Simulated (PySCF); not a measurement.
# Two runs on CH$_{7}$O$_{2}$PSi$_{2}$

System: CH$_{7}$O$_{2}$PSi$_{2}$.
Method of run 1: TDDFT PBE0/def2-SVP, vertical, gas phase, core orbitals frozen in the response (PySCF 2.14.0).

The geometry comes from this level: PBE0-D3(BJ)/def2-SVP. Text and figures count atoms from 1; the logs count them from 0 in places.

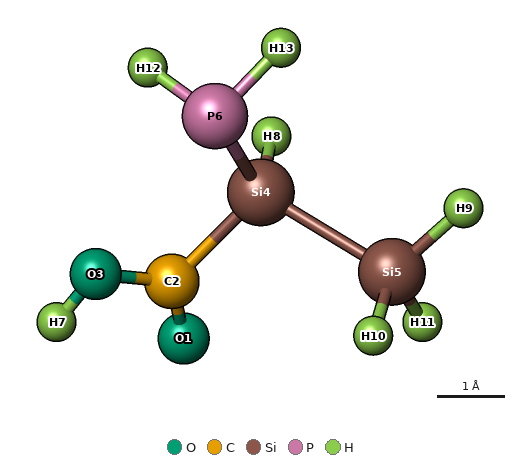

Fig. 1: The structure as given in the input (ball-and-stick view, seen at a tilt; atoms are numbered from 1 in the order of the input). Bond lengths as drawn: C–O 1.20 to 1.34 Å, C–Si 1.93 Å, H–O 0.97 Å, H–P 1.43 Å, H–Si 1.49 to 1.50 Å, P–Si 2.26 Å and Si–Si 2.34 Å.

## The input, run 1
```
{"job": {"kind": "uv", "xc": "PBE0", "basis": "def2-SVP"}, "charge": 0, "multiplicity": 1}
O      1.623209    -1.840748     0.784170
C      1.498627    -0.792528     0.206263
O      2.408180    -0.327748    -0.660587
Si    -0.032213     0.364681     0.441746
Si    -1.913778    -0.981982     0.086609
P      0.052558     2.015508    -1.105699
H      3.122398    -0.988482    -0.706092
H      0.034300     0.838436     1.858603
H     -3.151553    -0.146955     0.170293
H     -1.821725    -1.575882    -1.281779
H     -1.972766    -2.070168     1.106013
H      1.121595     2.702474    -0.452782
H     -0.963158     2.786434    -0.457093
```

The first line tells a small driver script what to run in PySCF; the rest is the geometry in Å.

Command:
```bash
OMP_NUM_THREADS=1 python <driver script> task.json out
```

Hardware: 1 CPU thread, shared host.

## Output (run 1)
```
coarse grid: 12472 points
cycle   1  E = -1111.8084490285  dE =  4.728e-01  |g| = 8.618e-01  |ddm| = 3.524e+00
cycle   2  E = -1111.4294423855  dE =  3.790e-01  |g| = 1.629e+00  |ddm| = 1.892e+00
cycle   3  E = -1111.9370385460  dE = -5.076e-01  |g| = 3.012e-01  |ddm| = 1.415e+00
cycle   4  E = -1111.9539055521  dE = -1.687e-02  |g| = 8.212e-02  |ddm| = 2.735e-01
cycle   5  E = -1111.9551310851  dE = -1.226e-03  |g| = 1.564e-02  |ddm| = 6.614e-02
cycle   6  E = -1111.9551922292  dE = -6.114e-05  |g| = 4.465e-03  |ddm| = 2.271e-02
cycle   7  E = -1111.9551975712  dE = -5.342e-06  |g| = 8.803e-04  |ddm| = 6.046e-03
final grid: 107008 points
cycle   8  E = -1112.0999953582  dE = -6.955e-06  |g| = 9.342e-03  |ddm| = 2.419e-02
cycle   9  E = -1112.0999606244  dE =  3.473e-05  |g| = 1.644e-02  |ddm| = 1.831e-02
cycle  10  E = -1112.1000110968  dE = -5.047e-05  |g| = 2.139e-03  |ddm| = 1.198e-02
cycle  11  E = -1112.1000120192  dE = -9.224e-07  |g| = 2.283e-04  |ddm| = 1.778e-03
cycle  12  E = -1112.1000120309  dE = -1.172e-08  |g| = 4.759e-05  |ddm| = 3.614e-04
cycle  13  E = -1112.1000120317  dE = -7.594e-10  |g| = 1.369e-05  |ddm| = 1.101e-04
converged SCF energy = -1112.1000120317

Static polarisability (au): isotropic 92.882, principal 74.745 95.782 108.117

Singlet excitations
state   eV       nm        f      main configurations
  1   5.0779    244.2   0.00371   H->L 0.52, H-1->L 0.42
  2   6.0326    205.5   0.00631   H-1->L 0.52, H->L 0.45
  3   6.3539    195.1   0.02382   H->L+1 0.81, H-2->L 0.10
  4   6.5775    188.5   0.01769   H-1->L+1 0.68, H-2->L 0.24
  5   6.6192    187.3   0.04225   H-2->L 0.49, H-1->L+1 0.22, H->L+2 0.12
  6   6.8085    182.1   0.03840   H->L+2 0.80, H-2->L 0.10
  7   7.0007    177.1   0.01173   H-2->L+1 0.37, H->L+3 0.35, H-1->L+2 0.16
  8   7.0234    176.5   0.00958   H-1->L+2 0.76, H-2->L+1 0.16
  9   7.3019    169.8   0.06569   H->L+4 0.42, H-2->L+1 0.23, H-2->L+2 0.13
 10   7.4017    167.5   0.05097   H-2->L+2 0.43, H->L+4 0.25, H-1->L+3 0.14

Triplet excitations (Tamm-Dancoff, eV): 4.4103 5.5619 5.6272 5.8136
```

For run 2 the input was changed thus:
```diff
-"basis": "def2-SVP"
+"basis": "6-31G*"
```

What does this change do to the results?

The total energy of run 2 is 229.6 kcal/mol lower, which measures the change of settings and not a stability. The HOMO goes from −7.63 to −7.55 eV. The LUMO goes from −0.67 to −0.49 eV. The dipole moment goes from 1.21 to 1.12 D. The lowest excitation goes from 5.08 to 5.14 eV. The strongest computed line goes from 7.30 to 7.27 eV (the strongest in each run, whichever transition that is). The number of SCF iterations is the same. The basis functions go from 131 to 110.

## Output (run 2)
```
coarse grid: 12472 points
cycle   1  E = -1112.3952642283  dE =  5.210e-01  |g| = 8.563e-01  |ddm| = 3.354e+00
cycle   2  E = -1112.0276093252  dE =  3.677e-01  |g| = 1.609e+00  |ddm| = 1.958e+00
cycle   3  E = -1112.5239242597  dE = -4.963e-01  |g| = 2.960e-01  |ddm| = 1.483e+00
cycle   4  E = -1112.5403829614  dE = -1.646e-02  |g| = 8.060e-02  |ddm| = 2.761e-01
cycle   5  E = -1112.5415547853  dE = -1.172e-03  |g| = 1.673e-02  |ddm| = 6.885e-02
cycle   6  E = -1112.5416285277  dE = -7.374e-05  |g| = 4.207e-03  |ddm| = 2.423e-02
cycle   7  E = -1112.5416333316  dE = -4.804e-06  |g| = 8.600e-04  |ddm| = 6.088e-03
final grid: 107008 points
cycle   8  E = -1112.4659577746  dE = -3.380e-06  |g| = 8.735e-03  |ddm| = 1.773e-02
cycle   9  E = -1112.4659269869  dE =  3.079e-05  |g| = 1.544e-02  |ddm| = 1.685e-02
cycle  10  E = -1112.4659721626  dE = -4.518e-05  |g| = 1.982e-03  |ddm| = 1.106e-02
cycle  11  E = -1112.4659730027  dE = -8.401e-07  |g| = 2.455e-04  |ddm| = 1.775e-03
cycle  12  E = -1112.4659730166  dE = -1.394e-08  |g| = 4.420e-05  |ddm| = 3.295e-04
cycle  13  E = -1112.4659730173  dE = -6.910e-10  |g| = 1.447e-05  |ddm| = 9.842e-05
converged SCF energy = -1112.4659730173

Static polarisability (au): isotropic 89.770, principal 70.581 92.553 106.174

Singlet excitations
state   eV       nm        f      main configurations
  1   5.1420    241.1   0.00312   H->L 0.61, H-1->L 0.33
  2   6.1659    201.1   0.00721   H-1->L 0.61, H->L 0.35
  3   6.3769    194.4   0.03755   H->L+1 0.84
  4   6.5526    189.2   0.03037   H-1->L+1 0.89
  5   6.7075    184.8   0.02275   H-2->L 0.52, H->L+2 0.38
  6   6.8444    181.1   0.06695   H->L+2 0.54, H-2->L 0.29
  7   6.9517    178.4   0.02358   H-2->L+1 0.45, H->L+3 0.31
  8   7.0516    175.8   0.00224   H-1->L+2 0.90
  9   7.2671    170.6   0.20014   H-2->L+1 0.35, H->L+4 0.21, H-2->L+2 0.14
 10   7.3375    169.0   0.06058   H->L+4 0.38, H-1->L+3 0.35

Triplet excitations (Tamm-Dancoff, eV): 4.4862 5.5137 5.6775 5.7484
```

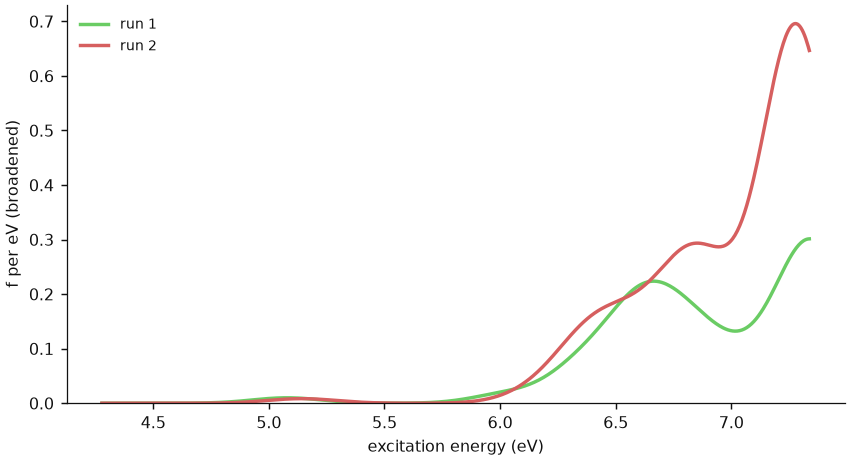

Fig. 2: Absorption of the two runs from their computed states, each broadened by a Gaussian of 0.35 eV full width; the range ends where the shorter list of states ends.

## The two runs side by side

```tsv
quantity	run 1	run 2
outcome	converged	converged
total energy (hartree)	−1112.100012	−1112.465973
HOMO (eV)	−7.63	−7.55
LUMO (eV)	−0.67	−0.49
dipole moment (D)	1.21	1.12
lowest excitation (eV)	5.08	5.14
SCF iterations	13	13
strongest computed line (eV)	7.30	7.27
basis functions	131	110
wall time (shared host)	16 s	13 s
```

Hardware used for the timed runs behind this: one thread of Arm Neoverse V1. The machines were shared with other jobs.
